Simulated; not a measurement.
## GeH3SBr: molecular dynamics (part 1 of 3)

System: GeH3SBr.
Method: RKS PBE-D4/def2-SVP.

It belongs to a series of runs on one base structure; here: dynamics from the highest image of the converged band. Figures and captions count atoms from 1; the log counts them from 0 in places.

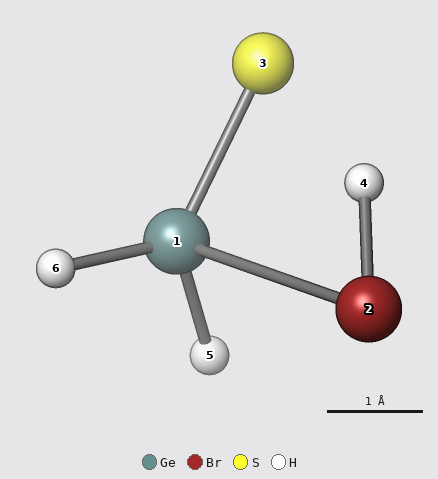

Fig. 1: The starting structure (ball-and-stick view, seen at a tilt; atoms are numbered from 1 in the order of the input). Sticks mark near contacts.

## Results in brief

- outcome: finished
- mean temperature over the second half: 1538 K
- trajectory: 200 steps, 100 fs
- ensemble: nve
- temperature in the input: 100.0 K
- time step: 0.5 fs
- potential energy (last step): −137406.9035 eV
- mean-field energy (last step): −137406.7453 eV
- largest force (length of the vector) (last step): 4.948 eV/Å
- hardware: 2 threads of AMD EPYC (Zen 5), 16 GiB of memory available, shared host
- wall time: 1.7 min (CPU time 3.3 min)
- peak memory: 0.18 GiB

## Remarks

So short a trajectory is not equilibrated.

## Input file
```yaml
crystal:
  periodic: [false, false, false]
  atoms:
    - { symbol: Ge, position_ang: [-0.118791, 0.548369, 0.615002] }
    - { symbol: Br, position_ang: [-0.661404, -1.358684, -1.527344] }
    - { symbol: S, position_ang: [1.912793, 0.163504, 0.33404] }
    - { symbol: H, position_ang: [0.732229, -0.949788, -1.067403] }
    - { symbol: H, position_ang: [-0.886722, 1.70346, -0.090199] }
    - { symbol: H, position_ang: [-0.978106, -0.10676, 1.735903] }
basis:
  gaussian: { orbitals: def2-SVP }
hamiltonian:
  xc: pbe
  dispersion: d4
md:
  timestep: 0.5
  n_steps: 200
  ensemble: nve
  temperature: 100.0
  initial_velocities: maxwell_boltzmann
  seed: 7757
```

Launch command:
```bash
dft run input.yaml --threads 2 --pin off --max-ram 3072MiB --backend cpu --events-out ev --progress --plain --runs-dir out
```

## Log
```
Engine: dft, x86_64-unknown-linux-gnu
Functional definition: PBE
  parameter kappa = 0.804
  parameter beta = 0.06672455060314922
  exchange = pbe_x(kappa = kappa, mu = beta*pi^2/3)
  correlation = pbe_c(beta = beta)
1075 factors; their error is unknown
mean field evaluation 1: about -137404.2080 eV, gradient 3.0e1 eV
mean field evaluation 2: about -137389.2807 eV, gradient 7.2e1 eV
mean field evaluation 4: about -137405.9357 eV, gradient 3.2e0 eV
mean field evaluation 8: about -137405.9628 eV, gradient 1.0e-1 eV
mean field evaluation 16: about -137405.8598 eV, gradient 7.3e-5 eV
mean field -137405.85975687 eV, -5049.5722090281 hartree, gradient 1.6e-5 eV, S^2 0.000000; 0 other end points of the search recorded, 0 dependent functions left out
the calculation of the forces begins
reference -137405.85978720 eV, -5049.5722101428 hartree; 43, 43 occupied and 54, 54 virtual orbitals, 1075 factors
md step     0: t =     0.00 fs  T =   100.0 K  F+E_penalty+E_count = -137406.02112037 eV  E_kin = 0.051704 eV  conserved = -137405.96941637 eV  (26 SCF iters)
these checks for a lower state are left out or cut short: starts, cluster_reference, orbital_swaps, neighbouring_geometries, increment
1075 factors; their error is unknown
mean field -137405.85951400 eV, -5049.5722001027 hartree, gradient 6.0e-5 eV, S^2 0.000000; 0 other end points of the search recorded, 0 dependent functions left out
the calculation of the forces begins
reference -137405.85954433 eV, -5049.5722012174 hartree; 43, 43 occupied and 54, 54 virtual orbitals, 1075 factors
md step     1: t =     0.50 fs  T =    99.6 K  F+E_penalty+E_count = -137406.02089608 eV  E_kin = 0.051480 eV  conserved = -137405.96941593 eV  (27 SCF iters)
[... from here on the SCF iterations and repeated set-up lines of each step are left out, up to the last step ...]
md step     2: t =     1.00 fs  T =    98.2 K  F+E_penalty+E_count = -137406.02019418 eV  E_kin = 0.050780 eV  conserved = -137405.96941433 eV  (27 SCF iters)
md step     3: t =     1.50 fs  T =    96.0 K  F+E_penalty+E_count = -137406.01904142 eV  E_kin = 0.049630 eV  conserved = -137405.96941181 eV  (27 SCF iters)
md step     4: t =     2.00 fs  T =    93.0 K  F+E_penalty+E_count = -137406.01748133 eV  E_kin = 0.048073 eV  conserved = -137405.96940821 eV  (27 SCF iters)
md step     5: t =     2.50 fs  T =    89.3 K  F+E_penalty+E_count = -137406.01557261 eV  E_kin = 0.046169 eV  conserved = -137405.96940392 eV  (26 SCF iters)
md step     6: t =     3.00 fs  T =    85.1 K  F+E_penalty+E_count = -137406.01338462 eV  E_kin = 0.043985 eV  conserved = -137405.96939923 eV  (27 SCF iters)
md step     7: t =     3.50 fs  T =    80.5 K  F+E_penalty+E_count = -137406.01099304 eV  E_kin = 0.041599 eV  conserved = -137405.96939444 eV  (27 SCF iters)
md step     8: t =     4.00 fs  T =    75.6 K  F+E_penalty+E_count = -137406.00847494 eV  E_kin = 0.039085 eV  conserved = -137405.96938985 eV  (26 SCF iters)
md step     9: t =     4.50 fs  T =    70.6 K  F+E_penalty+E_count = -137406.00590417 eV  E_kin = 0.036518 eV  conserved = -137405.96938570 eV  (27 SCF iters)
md step    10: t =     5.00 fs  T =    65.7 K  F+E_penalty+E_count = -137406.00334737 eV  E_kin = 0.033965 eV  conserved = -137405.96938217 eV  (26 SCF iters)
md step    11: t =     5.50 fs  T =    60.9 K  F+E_penalty+E_count = -137406.00086108 eV  E_kin = 0.031482 eV  conserved = -137405.96937937 eV  (23 SCF iters)
md step    12: t =     6.00 fs  T =    56.3 K  F+E_penalty+E_count = -137405.99849011 eV  E_kin = 0.029113 eV  conserved = -137405.96937731 eV  (23 SCF iters)
md step    13: t =     6.50 fs  T =    52.0 K  F+E_penalty+E_count = -137405.99626732 eV  E_kin = 0.026891 eV  conserved = -137405.96937592 eV  (23 SCF iters)
md step    14: t =     7.00 fs  T =    48.0 K  F+E_penalty+E_count = -137405.99421451 eV  E_kin = 0.024839 eV  conserved = -137405.96937509 eV  (27 SCF iters)
md step    15: t =     7.50 fs  T =    44.4 K  F+E_penalty+E_count = -137405.99234428 eV  E_kin = 0.022970 eV  conserved = -137405.96937458 eV  (27 SCF iters)
md step    16: t =     8.00 fs  T =    41.2 K  F+E_penalty+E_count = -137405.99066279 eV  E_kin = 0.021288 eV  conserved = -137405.96937436 eV  (27 SCF iters)
md step    17: t =     8.50 fs  T =    38.3 K  F+E_penalty+E_count = -137405.98917194 eV  E_kin = 0.019798 eV  conserved = -137405.96937404 eV  (26 SCF iters)
md step    18: t =     9.00 fs  T =    35.8 K  F+E_penalty+E_count = -137405.98787294 eV  E_kin = 0.018499 eV  conserved = -137405.96937384 eV  (27 SCF iters)
md step    19: t =     9.50 fs  T =    33.6 K  F+E_penalty+E_count = -137405.98676713 eV  E_kin = 0.017394 eV  conserved = -137405.96937334 eV  (27 SCF iters)
md step    20: t =    10.00 fs  T =    31.9 K  F+E_penalty+E_count = -137405.98585908 eV  E_kin = 0.016486 eV  conserved = -137405.96937304 eV  (27 SCF iters)
md step    21: t =    10.50 fs  T =    30.5 K  F+E_penalty+E_count = -137405.98515515 eV  E_kin = 0.015783 eV  conserved = -137405.96937230 eV  (27 SCF iters)
md step    22: t =    11.00 fs  T =    29.6 K  F+E_penalty+E_count = -137405.98466540 eV  E_kin = 0.015294 eV  conserved = -137405.96937153 eV  (27 SCF iters)
md step    23: t =    11.50 fs  T =    29.1 K  F+E_penalty+E_count = -137405.98440100 eV  E_kin = 0.015030 eV  conserved = -137405.96937072 eV  (27 SCF iters)
md step    24: t =    12.00 fs  T =    29.0 K  F+E_penalty+E_count = -137405.98437304 eV  E_kin = 0.015003 eV  conserved = -137405.96937008 eV  (27 SCF iters)
md step    25: t =    12.50 fs  T =    29.4 K  F+E_penalty+E_count = -137405.98458997 eV  E_kin = 0.015220 eV  conserved = -137405.96936976 eV  (23 SCF iters)
md step    26: t =    13.00 fs  T =    30.3 K  F+E_penalty+E_count = -137405.98505523 eV  E_kin = 0.015685 eV  conserved = -137405.96936993 eV  (23 SCF iters)
md step    27: t =    13.50 fs  T =    31.7 K  F+E_penalty+E_count = -137405.98576486 eV  E_kin = 0.016394 eV  conserved = -137405.96937067 eV  (23 SCF iters)
md step    28: t =    14.00 fs  T =    33.5 K  F+E_penalty+E_count = -137405.98670589 eV  E_kin = 0.017334 eV  conserved = -137405.96937206 eV  (23 SCF iters)
md step    29: t =    14.50 fs  T =    35.7 K  F+E_penalty+E_count = -137405.98785531 eV  E_kin = 0.018481 eV  conserved = -137405.96937408 eV  (23 SCF iters)
md step    30: t =    15.00 fs  T =    38.3 K  F+E_penalty+E_count = -137405.98918029 eV  E_kin = 0.019804 eV  conserved = -137405.96937667 eV  (23 SCF iters)
md step    31: t =    15.50 fs  T =    41.1 K  F+E_penalty+E_count = -137405.99063954 eV  E_kin = 0.021260 eV  conserved = -137405.96937990 eV  (23 SCF iters)
md step    32: t =    16.00 fs  T =    44.1 K  F+E_penalty+E_count = -137405.99218467 eV  E_kin = 0.022802 eV  conserved = -137405.96938314 eV  (23 SCF iters)
md step    33: t =    16.50 fs  T =    47.1 K  F+E_penalty+E_count = -137405.99376449 eV  E_kin = 0.024378 eV  conserved = -137405.96938647 eV  (23 SCF iters)
md step    34: t =    17.00 fs  T =    50.2 K  F+E_penalty+E_count = -137405.99532715 eV  E_kin = 0.025938 eV  conserved = -137405.96938949 eV  (23 SCF iters)
md step    35: t =    17.50 fs  T =    53.1 K  F+E_penalty+E_count = -137405.99682429 eV  E_kin = 0.027432 eV  conserved = -137405.96939219 eV  (23 SCF iters)
md step    36: t =    18.00 fs  T =    55.7 K  F+E_penalty+E_count = -137405.99821351 eV  E_kin = 0.028819 eV  conserved = -137405.96939444 eV  (23 SCF iters)
md step    37: t =    18.50 fs  T =    58.1 K  F+E_penalty+E_count = -137405.99946068 eV  E_kin = 0.030065 eV  conserved = -137405.96939603 eV  (23 SCF iters)
md step    38: t =    19.00 fs  T =    60.2 K  F+E_penalty+E_count = -137406.00054184 eV  E_kin = 0.031145 eV  conserved = -137405.96939712 eV  (23 SCF iters)
md step    39: t =    19.50 fs  T =    62.0 K  F+E_penalty+E_count = -137406.00144298 eV  E_kin = 0.032045 eV  conserved = -137405.96939753 eV  (23 SCF iters)
md step    40: t =    20.00 fs  T =    63.4 K  F+E_penalty+E_count = -137406.00216019 eV  E_kin = 0.032763 eV  conserved = -137405.96939726 eV  (23 SCF iters)
md step    41: t =    20.50 fs  T =    64.4 K  F+E_penalty+E_count = -137406.00269859 eV  E_kin = 0.033302 eV  conserved = -137405.96939655 eV  (23 SCF iters)
md step    42: t =    21.00 fs  T =    65.1 K  F+E_penalty+E_count = -137406.00307028 eV  E_kin = 0.033675 eV  conserved = -137405.96939548 eV  (27 SCF iters)
md step    43: t =    21.50 fs  T =    65.6 K  F+E_penalty+E_count = -137406.00329267 eV  E_kin = 0.033898 eV  conserved = -137405.96939422 eV  (23 SCF iters)
md step    44: t =    22.00 fs  T =    65.7 K  F+E_penalty+E_count = -137406.00338644 eV  E_kin = 0.033994 eV  conserved = -137405.96939285 eV  (22 SCF iters)
md step    45: t =    22.50 fs  T =    65.7 K  F+E_penalty+E_count = -137406.00337384 eV  E_kin = 0.033982 eV  conserved = -137405.96939147 eV  (21 SCF iters)
md step    46: t =    23.00 fs  T =    65.5 K  F+E_penalty+E_count = -137406.00327730 eV  E_kin = 0.033887 eV  conserved = -137405.96939011 eV  (22 SCF iters)
md step    47: t =    23.50 fs  T =    65.2 K  F+E_penalty+E_count = -137406.00311863 eV  E_kin = 0.033730 eV  conserved = -137405.96938879 eV  (22 SCF iters)
md step    48: t =    24.00 fs  T =    64.9 K  F+E_penalty+E_count = -137406.00291865 eV  E_kin = 0.033531 eV  conserved = -137405.96938752 eV  (22 SCF iters)
md step    49: t =    24.50 fs  T =    64.4 K  F+E_penalty+E_count = -137406.00269729 eV  E_kin = 0.033311 eV  conserved = -137405.96938626 eV  (22 SCF iters)
md step    50: t =    25.00 fs  T =    64.0 K  F+E_penalty+E_count = -137406.00247427 eV  E_kin = 0.033089 eV  conserved = -137405.96938511 eV  (22 SCF iters)
md step    51: t =    25.50 fs  T =    63.6 K  F+E_penalty+E_count = -137406.00226903 eV  E_kin = 0.032886 eV  conserved = -137405.96938346 eV  (23 SCF iters)
md step    52: t =    26.00 fs  T =    63.3 K  F+E_penalty+E_count = -137406.00210343 eV  E_kin = 0.032721 eV  conserved = -137405.96938197 eV  (23 SCF iters)
md step    53: t =    26.50 fs  T =    63.1 K  F+E_penalty+E_count = -137406.00200011 eV  E_kin = 0.032620 eV  conserved = -137405.96938035 eV  (22 SCF iters)
md step    54: t =    27.00 fs  T =    63.1 K  F+E_penalty+E_count = -137406.00198397 eV  E_kin = 0.032605 eV  conserved = -137405.96937862 eV  (23 SCF iters)
md step    55: t =    27.50 fs  T =    63.3 K  F+E_penalty+E_count = -137406.00208139 eV  E_kin = 0.032705 eV  conserved = -137405.96937668 eV  (23 SCF iters)
md step    56: t =    28.00 fs  T =    63.7 K  F+E_penalty+E_count = -137406.00231990 eV  E_kin = 0.032945 eV  conserved = -137405.96937498 eV  (23 SCF iters)
md step    57: t =    28.50 fs  T =    64.5 K  F+E_penalty+E_count = -137406.00272562 eV  E_kin = 0.033352 eV  conserved = -137405.96937349 eV  (23 SCF iters)
md step    58: t =    29.00 fs  T =    65.7 K  F+E_penalty+E_count = -137406.00332178 eV  E_kin = 0.033949 eV  conserved = -137405.96937234 eV  (23 SCF iters)
md step    59: t =    29.50 fs  T =    67.2 K  F+E_penalty+E_count = -137406.00412617 eV  E_kin = 0.034754 eV  conserved = -137405.96937169 eV  (23 SCF iters)
md step    60: t =    30.00 fs  T =    69.2 K  F+E_penalty+E_count = -137406.00514869 eV  E_kin = 0.035777 eV  conserved = -137405.96937168 eV  (22 SCF iters)
md step    61: t =    30.50 fs  T =    71.6 K  F+E_penalty+E_count = -137406.00638918 eV  E_kin = 0.037017 eV  conserved = -137405.96937241 eV  (23 SCF iters)
md step    62: t =    31.00 fs  T =    74.4 K  F+E_penalty+E_count = -137406.00783604 eV  E_kin = 0.038462 eV  conserved = -137405.96937397 eV  (23 SCF iters)
md step    63: t =    31.50 fs  T =    77.5 K  F+E_penalty+E_count = -137406.00946531 eV  E_kin = 0.040089 eV  conserved = -137405.96937622 eV  (23 SCF iters)
md step    64: t =    32.00 fs  T =    81.0 K  F+E_penalty+E_count = -137406.01124146 eV  E_kin = 0.041862 eV  conserved = -137405.96937905 eV  (23 SCF iters)
md step    65: t =    32.50 fs  T =    84.6 K  F+E_penalty+E_count = -137406.01311889 eV  E_kin = 0.043736 eV  conserved = -137405.96938244 eV  (23 SCF iters)
md step    66: t =    33.00 fs  T =    88.3 K  F+E_penalty+E_count = -137406.01504409 eV  E_kin = 0.045658 eV  conserved = -137405.96938611 eV  (27 SCF iters)
md step    67: t =    33.50 fs  T =    92.0 K  F+E_penalty+E_count = -137406.01695903 eV  E_kin = 0.047569 eV  conserved = -137405.96938986 eV  (23 SCF iters)
md step    68: t =    34.00 fs  T =    95.6 K  F+E_penalty+E_count = -137406.01880469 eV  E_kin = 0.049411 eV  conserved = -137405.96939346 eV  (27 SCF iters)
md step    69: t =    34.50 fs  T =    98.9 K  F+E_penalty+E_count = -137406.02052444 eV  E_kin = 0.051128 eV  conserved = -137405.96939669 eV  (27 SCF iters)
md step    70: t =    35.00 fs  T =   101.9 K  F+E_penalty+E_count = -137406.02206737 eV  E_kin = 0.052668 eV  conserved = -137405.96939932 eV  (27 SCF iters)
md step    71: t =    35.50 fs  T =   104.4 K  F+E_penalty+E_count = -137406.02339105 eV  E_kin = 0.053990 eV  conserved = -137405.96940138 eV  (27 SCF iters)
md step    72: t =    36.00 fs  T =   106.5 K  F+E_penalty+E_count = -137406.02446303 eV  E_kin = 0.055060 eV  conserved = -137405.96940292 eV  (27 SCF iters)
md step    73: t =    36.50 fs  T =   108.0 K  F+E_penalty+E_count = -137406.02526147 eV  E_kin = 0.055858 eV  conserved = -137405.96940357 eV  (27 SCF iters)
md step    74: t =    37.00 fs  T =   109.0 K  F+E_penalty+E_count = -137406.02577643 eV  E_kin = 0.056373 eV  conserved = -137405.96940384 eV  (27 SCF iters)
md step    75: t =    37.50 fs  T =   109.5 K  F+E_penalty+E_count = -137406.02600748 eV  E_kin = 0.056604 eV  conserved = -137405.96940323 eV  (27 SCF iters)
md step    76: t =    38.00 fs  T =   109.4 K  F+E_penalty+E_count = -137406.02596453 eV  E_kin = 0.056562 eV  conserved = -137405.96940209 eV  (27 SCF iters)
md step    77: t =    38.50 fs  T =   108.8 K  F+E_penalty+E_count = -137406.02566537 eV  E_kin = 0.056265 eV  conserved = -137405.96940052 eV  (27 SCF iters)
md step    78: t =    39.00 fs  T =   107.8 K  F+E_penalty+E_count = -137406.02513458 eV  E_kin = 0.055736 eV  conserved = -137405.96939858 eV  (27 SCF iters)
md step    79: t =    39.50 fs  T =   106.4 K  F+E_penalty+E_count = -137406.02440236 eV  E_kin = 0.055006 eV  conserved = -137405.96939634 eV  (26 SCF iters)
md step    80: t =    40.00 fs  T =   104.7 K  F+E_penalty+E_count = -137406.02350363 eV  E_kin = 0.054110 eV  conserved = -137405.96939382 eV  (27 SCF iters)
md step    81: t =    40.50 fs  T =   102.7 K  F+E_penalty+E_count = -137406.02247770 eV  E_kin = 0.053087 eV  conserved = -137405.96939104 eV  (27 SCF iters)
md step    82: t =    41.00 fs  T =   100.5 K  F+E_penalty+E_count = -137406.02136793 eV  E_kin = 0.051980 eV  conserved = -137405.96938776 eV  (27 SCF iters)
md step    83: t =    41.50 fs  T =    98.3 K  F+E_penalty+E_count = -137406.02022292 eV  E_kin = 0.050839 eV  conserved = -137405.96938420 eV  (27 SCF iters)
md step    84: t =    42.00 fs  T =    96.2 K  F+E_penalty+E_count = -137406.01909647 eV  E_kin = 0.049716 eV  conserved = -137405.96938036 eV  (27 SCF iters)
md step    85: t =    42.50 fs  T =    94.1 K  F+E_penalty+E_count = -137406.01804844 eV  E_kin = 0.048672 eV  conserved = -137405.96937608 eV  (27 SCF iters)
md step    86: t =    43.00 fs  T =    92.4 K  F+E_penalty+E_count = -137406.01714574 eV  E_kin = 0.047774 eV  conserved = -137405.96937133 eV  (26 SCF iters)
md step    87: t =    43.50 fs  T =    91.1 K  F+E_penalty+E_count = -137406.01646253 eV  E_kin = 0.047097 eV  conserved = -137405.96936598 eV  (28 SCF iters)
md step    88: t =    44.00 fs  T =    90.4 K  F+E_penalty+E_count = -137406.01608039 eV  E_kin = 0.046720 eV  conserved = -137405.96935996 eV  (27 SCF iters)
md step    89: t =    44.50 fs  T =    90.4 K  F+E_penalty+E_count = -137406.01608863 eV  E_kin = 0.046735 eV  conserved = -137405.96935408 eV  (26 SCF iters)
md step    90: t =    45.00 fs  T =    91.4 K  F+E_penalty+E_count = -137406.01658113 eV  E_kin = 0.047233 eV  conserved = -137405.96934773 eV  (27 SCF iters)
```
